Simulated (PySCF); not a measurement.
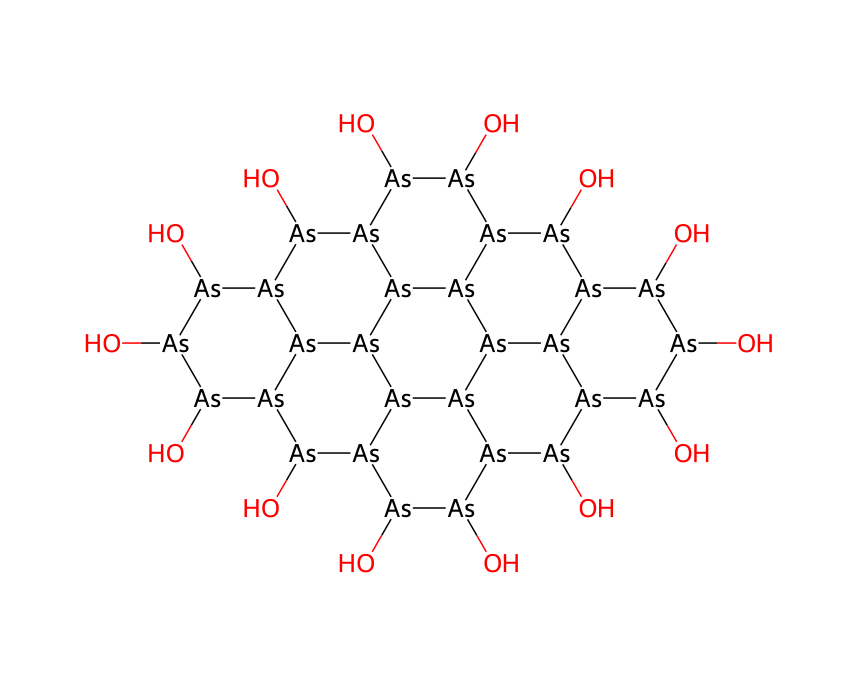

The computed structure is the end point of a GFN2-xTB optimisation. No frequency run is at hand to confirm it as a minimum. Method: PBE/def2-SVP, gas phase (PySCF 2.14.0). Excitations: vertical, linear response.

Q: Estimate the HOMO energy (Kohn–Sham orbital).

A: −4.79 eV.

Q: Estimate the HOMO–LUMO gap.

A: 1.85 eV.

Q: Give the dipole moment at this level.

A: 0.05 D.

Q: What is the mean static polarisability?

A: 1125.1 bohr³.

The geometry is semi-empirical. Around As such bond lengths and angles can be off by a tenth of an ångström or more and by several degrees, and values that hang on the shape move with them.

The TDDFT PBE/def2-SVP run behind this (58 atoms in its input) needed 3.2 min on 8 threads of Arm Neoverse V1, with a peak memory of 5.6 GiB. The host was shared with other jobs, which can slow a run.
